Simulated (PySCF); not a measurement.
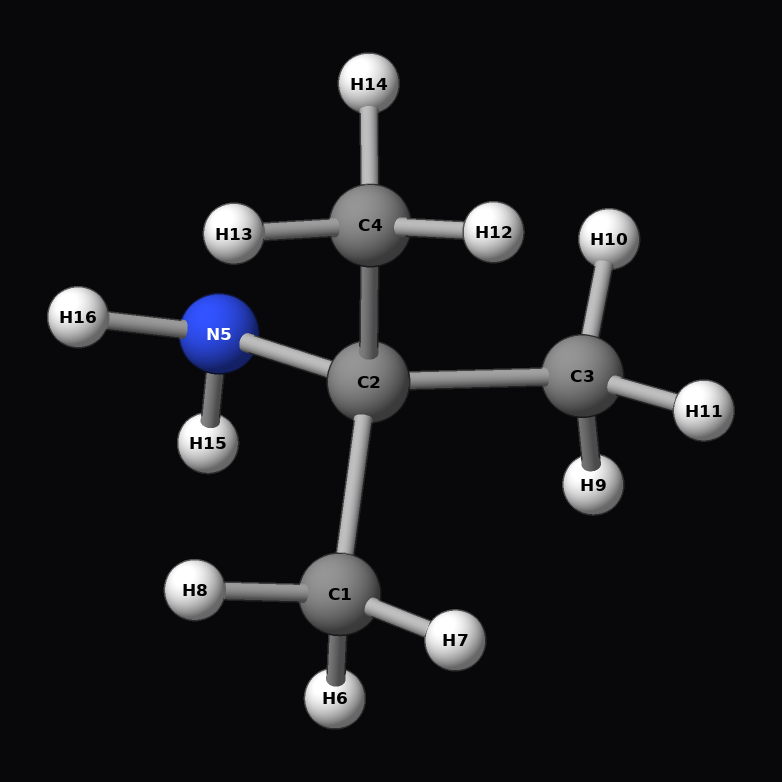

The questions are on isotropic NMR shieldings of the H atoms. Geometry: a frame of a GFN2-xTB molecular-dynamics simulation, not a minimum. Method: GIAO PBE0/pcSseg-1 NMR shielding, non-relativistic, gas phase (PySCF 2.14.0).

> Which H atom is the most shielded (lowest chemical shift)?

H7 (31.94 ppm).

> Which H atom is the least shielded (highest chemical shift)?

H12 (30.02 ppm).

> How wide is the range of H shifts?

1.92 ppm.

List the isotropic NMR shieldings of the H atoms.

```
atom  σ (ppm)
  H6    30.94
  H7    31.94
  H8    30.53
  H9    31.35
 H10    31.47
 H11    31.30
 H12    30.02
 H13    31.78
 H14    31.06
 H15    30.99
 H16    30.06
```

Cost: the PBE0/pcSseg-1 NMR shielding run behind this (16 atoms in its input) needed 10 s (wall time) on one thread of Arm Neoverse V1, with a peak memory of 0.73 GiB. The host was shared, so the time is rough.
